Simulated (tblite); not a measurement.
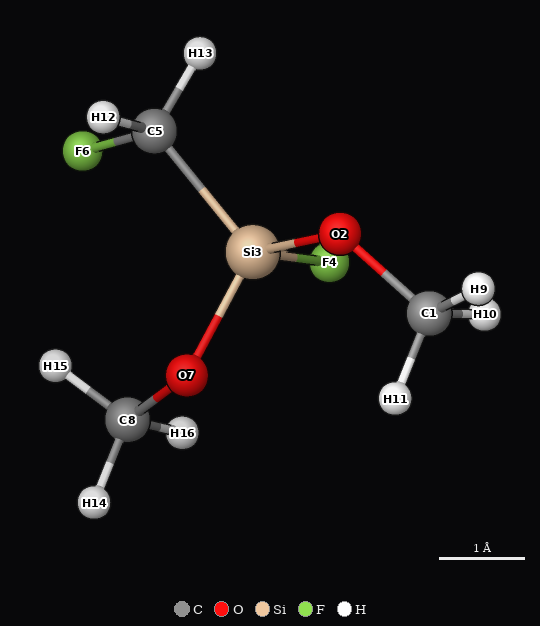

**Figure 1.** The starting structure (ball-and-stick view, seen at a tilt; atoms are numbered from 1 in the order of the input).

Geometry relaxation, with input and output: C3H8F2O2Si

System: C3H8F2O2Si, SMILES CO[Si](F)(CF)OC.
Method: GFN2-xTB geometry optimisation, gas phase (tblite 0.8.0).

It belongs to a series of runs on one base structure; here: H on Si replaced by CH2F.

Log:
```
step      E/eV     max force
  0    -815.14296    2.190
  1    -815.23836    0.612
  2    -815.25824    0.404
  3    -815.27041    0.338
  4    -815.27841    0.223
  5    -815.28486    0.205
  6    -815.29055    0.220
  7    -815.29557    0.216
  8    -815.30133    0.208
  9    -815.30740    0.217
 10    -815.31302    0.215
 11    -815.31777    0.169
 12    -815.32234    0.178
 13    -815.32817    0.205
 14    -815.33577    0.194
 15    -815.34337    0.208
 16    -815.34934    0.194
 17    -815.35405    0.142
 18    -815.35723    0.137
 19    -815.35963    0.117
 20    -815.36212    0.140
 21    -815.36442    0.130
 22    -815.36648    0.121
 23    -815.36837    0.129
 24    -815.37042    0.115
 25    -815.37262    0.102
 26    -815.37440    0.091
 27    -815.37562    0.080
 28    -815.37660    0.076
 29    -815.37769    0.089
 30    -815.37898    0.090
 31    -815.38011    0.084
 32    -815.38089    0.066
 33    -815.38148    0.062
 34    -815.38205    0.069
 35    -815.38253    0.049
 36    -815.38280    0.028
 37    -815.38294    0.026
 38    -815.38307    0.031
 39    -815.38327    0.037
 40    -815.38354    0.039
 41    -815.38384    0.044
 42    -815.38414    0.047
 43    -815.38451    0.048
 44    -815.38500    0.062
 45    -815.38554    0.063
 46    -815.38594    0.053
 47    -815.38618    0.042
 48    -815.38638    0.041
 49    -815.38662    0.038
 50    -815.38691    0.048
 51    -815.38715    0.037
 52    -815.38732    0.035
 53    -815.38748    0.032
 54    -815.38769    0.034
 55    -815.38789    0.034
 56    -815.38801    0.023
 57    -815.38808    0.017
 58    -815.38813    0.017
 59    -815.38819    0.023
 60    -815.38828    0.028
 61    -815.38841    0.032
 62    -815.38859    0.038
 63    -815.38884    0.041
 64    -815.38913    0.042
 65    -815.38940    0.038
 66    -815.38961    0.030
 67    -815.38976    0.026
 68    -815.38987    0.026
 69    -815.38996    0.026
 70    -815.39004    0.033
 71    -815.39014    0.024
 72    -815.39029    0.032
 73    -815.39062    0.045
 74    -815.39085    0.043
 75    -815.39108    0.033
 76    -815.39127    0.028
 77    -815.39145    0.036
 78    -815.39158    0.025
 79    -815.39165    0.034
 80    -815.39170    0.018
 81    -815.39173    0.016
 82    -815.39178    0.012
 83    -815.39181    0.011
 84    -815.39184    0.008
```

Trajectory as extended XYZ (Å, eV, eV/Å), 7 of the 85 frames kept, from step=0 to step=84:
```
16
Properties=species:S:1:pos:R:3:forces:R:3 step=0 energy=-815.14296
C     2.3497   -1.1777    0.1950    0.0580  -0.0430   0.3830
O     1.7334    0.0870    0.4475   -1.0280  -0.2880  -0.5830
Si    0.2325    0.3649   -0.1832    0.5920  -1.8830   0.9480
F     0.3334    0.0682   -1.7692   -0.0550   0.0020  -0.0960
C    -0.3236    2.1292    0.0393    0.3490   0.5630   0.1220
F    -1.5814    2.3058   -0.4824   -0.1730   0.0670  -0.0100
O    -0.8380   -0.7504    0.4439    0.8080   1.0550  -0.8410
C    -2.1004   -0.8894   -0.1693   -0.8350  -0.2520   0.2870
H     3.3284   -1.1895    0.6800   -0.1070   0.1990   0.0230
H     2.4901   -1.3304   -0.8739   -0.1120   0.0080  -0.0020
H     1.7483   -1.9985    0.6159    0.1030   0.3290  -0.2050
H    -0.3621    2.4063    1.0903   -0.1080   0.1300   0.0960
H     0.3402    2.8263   -0.4757   -0.0880   0.1070  -0.0120
H    -2.6421   -1.6982    0.3352    0.1820   0.1060   0.1080
H    -2.7045    0.0296   -0.0755    0.3180  -0.2910  -0.1260
H    -2.0115   -1.1746   -1.2161    0.0960   0.1910  -0.0920
16
Properties=species:S:1:pos:R:3:forces:R:3 step=14 energy=-815.33577
C     2.3746   -1.1883    0.2330    0.0590   0.0260   0.0230
O     1.6460    0.0026    0.4212   -0.0330   0.1220   0.0470
Si    0.2314    0.3429   -0.2483   -0.0310  -0.1270   0.0130
F     0.3171    0.1233   -1.8484    0.0800   0.0770  -0.1590
C    -0.2469    2.1540    0.0596    0.0020   0.1050   0.0030
F    -1.5338    2.3134   -0.4274   -0.0250   0.1150   0.0410
O    -0.8677   -0.7055    0.2739    0.0570  -0.0980   0.1120
C    -2.1785   -0.9255   -0.1835   -0.1180  -0.0490   0.0150
H     3.3221   -1.0664    0.7460    0.1480  -0.0020   0.0760
H     2.5454   -1.3546   -0.8259    0.0610  -0.0420  -0.1520
H     1.8427   -2.0456    0.6393   -0.0970   0.0020   0.0710
H    -0.2840    2.4463    1.1091   -0.0070  -0.1190   0.0730
H     0.3702    2.8867   -0.4586    0.0420  -0.0290  -0.1240
H    -2.6000   -1.7308    0.4111   -0.0570  -0.0680   0.1000
H    -2.7764   -0.0253   -0.0693   -0.0820   0.0790   0.0010
H    -2.1697   -1.2181   -1.2302    0.0020   0.0060  -0.1380
16
Properties=species:S:1:pos:R:3:forces:R:3 step=28 energy=-815.37660
C     2.3988   -1.1517    0.2622    0.0020   0.0410   0.0230
O     1.6031    0.0079    0.3646   -0.0270   0.0030   0.0010
Si    0.1917    0.3151   -0.3289   -0.0130   0.0240  -0.0230
F     0.3650    0.2056   -1.9365   -0.0570  -0.0360  -0.0130
C    -0.2137    2.1343    0.0627    0.0400  -0.0270  -0.0040
F    -1.5129    2.4239   -0.3221    0.0610  -0.0080   0.0440
O    -0.9025   -0.7586    0.1521    0.0200  -0.0220  -0.0110
C    -2.2546   -0.9620   -0.1938    0.0360  -0.0090  -0.0030
H     3.3170   -0.9499    0.8114    0.0320  -0.0560   0.0080
H     2.6310   -1.3684   -0.7820   -0.0160   0.0260   0.0310
H     1.8807   -2.0074    0.6970    0.0180   0.0290   0.0010
H    -0.1506    2.3709    1.1267   -0.0080  -0.0180  -0.0280
H     0.4327    2.8235   -0.4835   -0.0500   0.0310   0.0000
H    -2.6303   -1.7566    0.4515   -0.0260   0.0220  -0.0260
H    -2.8360   -0.0518   -0.0407    0.0310  -0.0150  -0.0120
H    -2.3270   -1.2658   -1.2390   -0.0420   0.0160   0.0110
16
Properties=species:S:1:pos:R:3:forces:R:3 step=42 energy=-815.38414
C     2.4054   -1.1265    0.2819   -0.0080  -0.0150   0.0000
O     1.5900    0.0201    0.3420    0.0180   0.0120  -0.0100
Si    0.1795    0.2987   -0.3636    0.0220   0.0000  -0.0200
F     0.3233    0.1822   -1.9725    0.0060  -0.0020  -0.0300
C    -0.1984    2.1149    0.0603    0.0050   0.0020   0.0100
F    -1.5091    2.4299   -0.2516   -0.0190  -0.0200   0.0230
O    -0.8990   -0.7957    0.1072    0.0140   0.0140   0.0020
C    -2.2631   -0.9612   -0.2074   -0.0050  -0.0030   0.0230
H     3.3131   -0.9114    0.8449   -0.0080  -0.0050  -0.0100
H     2.6556   -1.3607   -0.7532    0.0230   0.0130   0.0020
H     1.8884   -1.9791    0.7212    0.0040  -0.0140   0.0240
H    -0.0804    2.3186    1.1257   -0.0130   0.0250   0.0140
H     0.4226    2.8194   -0.4951    0.0010  -0.0120  -0.0150
H    -2.6450   -1.7440    0.4463   -0.0420  -0.0220  -0.0020
H    -2.8123   -0.0358   -0.0344   -0.0050   0.0040  -0.0230
H    -2.3783   -1.2603   -1.2502    0.0070   0.0250   0.0120
16
Properties=species:S:1:pos:R:3:forces:R:3 step=56 energy=-815.38801
C     2.4246   -1.1286    0.2901    0.0060  -0.0050   0.0080
O     1.6108    0.0205    0.2997    0.0000  -0.0220   0.0010
Si    0.1854    0.2856   -0.3787   -0.0050   0.0050   0.0020
F     0.2955    0.1670   -1.9909    0.0080   0.0070   0.0000
C    -0.2064    2.0956    0.0633   -0.0160   0.0100   0.0020
F    -1.5441    2.3671   -0.1700   -0.0050   0.0000   0.0080
O    -0.9004   -0.7941    0.1132   -0.0060  -0.0060  -0.0060
C    -2.2668   -0.9350   -0.2144    0.0110  -0.0010   0.0000
H     3.3162   -0.8996    0.8729    0.0020   0.0020  -0.0010
H     2.7089   -1.3880   -0.7307   -0.0160   0.0150   0.0070
H     1.8970   -1.9699    0.7392   -0.0030  -0.0070  -0.0040
H    -0.0352    2.3114    1.1196    0.0100   0.0050  -0.0100
H     0.3566    2.8151   -0.5328    0.0010  -0.0040  -0.0100
H    -2.6737   -1.7188    0.4241    0.0070   0.0040  -0.0060
H    -2.8023   -0.0015   -0.0404    0.0110  -0.0070  -0.0030
H    -2.3736   -1.2179   -1.2626   -0.0050   0.0070   0.0120
16
Properties=species:S:1:pos:R:3:forces:R:3 step=70 energy=-815.39004
C     2.4282   -1.1357    0.3033   -0.0060  -0.0030   0.0040
O     1.6049    0.0065    0.3179    0.0030   0.0070  -0.0030
Si    0.1891    0.2819   -0.3763    0.0080  -0.0130  -0.0040
F     0.3163    0.1958   -1.9902    0.0210  -0.0120   0.0010
C    -0.2162    2.0912    0.0586    0.0220  -0.0200  -0.0150
F    -1.5718    2.3292   -0.0869   -0.0220   0.0010   0.0100
O    -0.8929   -0.8150    0.0827   -0.0010   0.0060   0.0180
C    -2.2661   -0.9268   -0.2235   -0.0070   0.0010  -0.0020
H     3.3162   -0.9027    0.8904   -0.0010   0.0010  -0.0060
H     2.7166   -1.3857   -0.7183   -0.0060   0.0120  -0.0010
H     1.9073   -1.9851    0.7450   -0.0100   0.0000  -0.0010
H     0.0273    2.3443    1.0912    0.0070   0.0030   0.0100
H     0.2869    2.7996   -0.6010    0.0030   0.0230  -0.0030
H    -2.6793   -1.7105    0.4105    0.0130  -0.0090  -0.0020
H    -2.7796    0.0139   -0.0285   -0.0150   0.0070   0.0000
H    -2.3944   -1.1919   -1.2733   -0.0090  -0.0060  -0.0070
16
Properties=species:S:1:pos:R:3:forces:R:3 step=84 energy=-815.39184
C     2.4224   -1.1379    0.3126   -0.0010   0.0010   0.0010
O     1.5992    0.0040    0.3494   -0.0010   0.0060  -0.0020
Si    0.1996    0.2825   -0.3769   -0.0070  -0.0010   0.0040
F     0.3795    0.1841   -1.9856   -0.0040  -0.0010   0.0020
C    -0.2182    2.0909    0.0484   -0.0020   0.0040   0.0020
F    -1.5882    2.2905    0.0071    0.0020   0.0020   0.0020
O    -0.8937   -0.8095    0.0632   -0.0050   0.0010   0.0030
C    -2.2694   -0.9195   -0.2318   -0.0010  -0.0040   0.0000
H     3.3127   -0.9159    0.8998    0.0030   0.0010   0.0010
H     2.7056   -1.3689   -0.7147    0.0010  -0.0010   0.0000
H     1.9008   -1.9935    0.7411    0.0010  -0.0060  -0.0020
H     0.0980    2.3702    1.0547    0.0050   0.0030  -0.0050
H     0.2096    2.8015   -0.6607    0.0050   0.0020  -0.0010
H    -2.6709   -1.7154    0.3946   -0.0020  -0.0050  -0.0040
H    -2.7849    0.0159   -0.0155    0.0030  -0.0050  -0.0020
H    -2.4097   -1.1701   -1.2840    0.0040   0.0020   0.0000
```

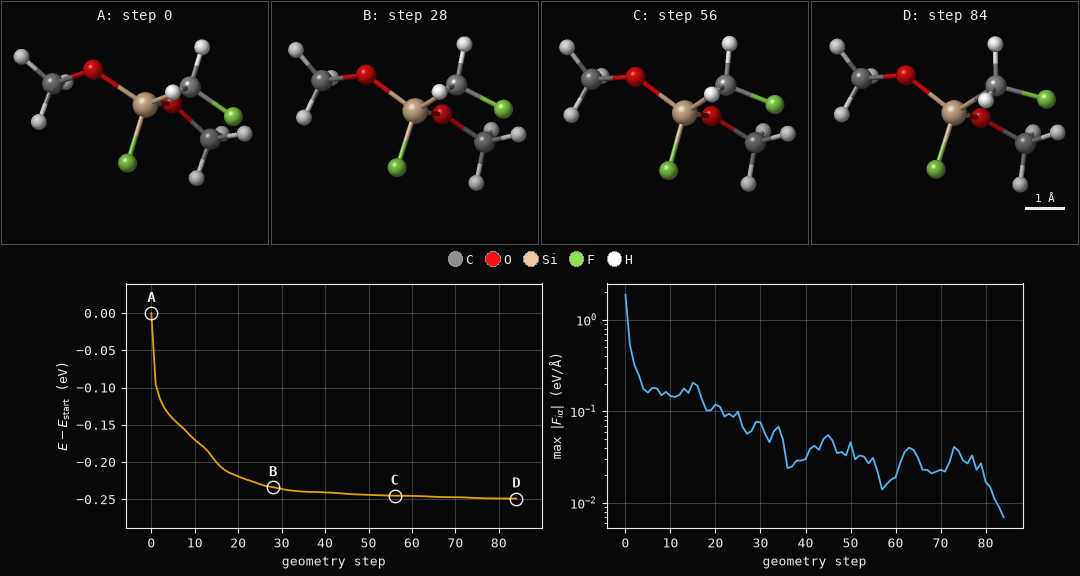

**Figure 2.** Frames of the relaxation (ball-and-stick view, seen at an oblique angle) above the curves, on which the letters mark them (steps are counted from 0).

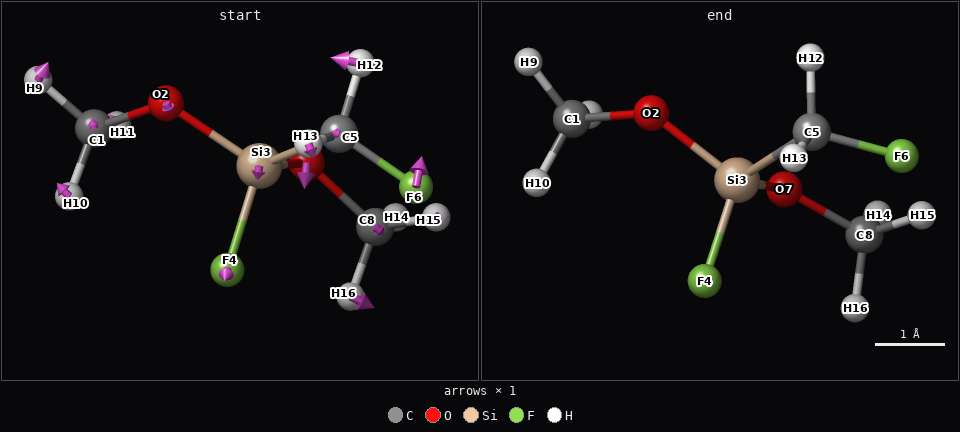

**Figure 3.** Before (left) and after (right) the relaxation, at one scale (ball-and-stick view, seen at an oblique angle). The pink arrows give the displacements, at true length. The energy falls by 0.249 eV in 84 geometry steps. The largest force component goes from 1.9 to 0.007 eV/Å. F6 moves most after the best rigid fit: 0.49 Å. By element the largest moves are F 0.49 Å, H 0.46 Å, O 0.39 Å, Si 0.21 Å, C 0.18 Å. Among the contacts that change: Si3–O7 1.668 → 1.607 Å, O2–Si3 1.652 → 1.601 Å, Si3–C5 1.863 → 1.904 Å, C1–O2 1.429 → 1.408 Å. Among the angles that change: Si3–O7–C8 118.5° → 131.2°, C1–O2–Si3 118.2° → 129.8°, O2–Si3–C5 112.6° → 104.8°. (Atoms are counted from 1 in the order of the input.)

This output came from the following input.

The input:
```
{"job": {"kind": "relax", "xc": "GFN2-xTB", "basis": "xTB"}, "charge": 0, "multiplicity": 1}
C      2.349700    -1.177700     0.195000
O      1.733400     0.087000     0.447500
Si     0.232500     0.364900    -0.183200
F      0.333400     0.068200    -1.769200
C     -0.323600     2.129200     0.039300
F     -1.581400     2.305800    -0.482400
O     -0.838000    -0.750400     0.443900
C     -2.100400    -0.889400    -0.169300
H      3.328400    -1.189500     0.680000
H      2.490100    -1.330400    -0.873900
H      1.748300    -1.998500     0.615900
H     -0.362100     2.406300     1.090300
H      0.340200     2.826300    -0.475700
H     -2.642100    -1.698200     0.335200
H     -2.704500     0.029600    -0.075500
H     -2.011500    -1.174600    -1.216100
```

The first line tells a small driver script what to run in tblite; the rest is the geometry in Å.

Launched with:
```bash
OMP_NUM_THREADS=1 python <driver script> task.json out
```

Summary:

| quantity | value |
| --- | --- |
| outcome | converged |
| total energy | −815.3918 eV |
| hardware | 1 CPU thread, shared host |
| wall time | 0.9 s |
| peak memory | 0.18 GiB |

Hardware used: one thread of Arm Neoverse N1. The machine was shared with other jobs.
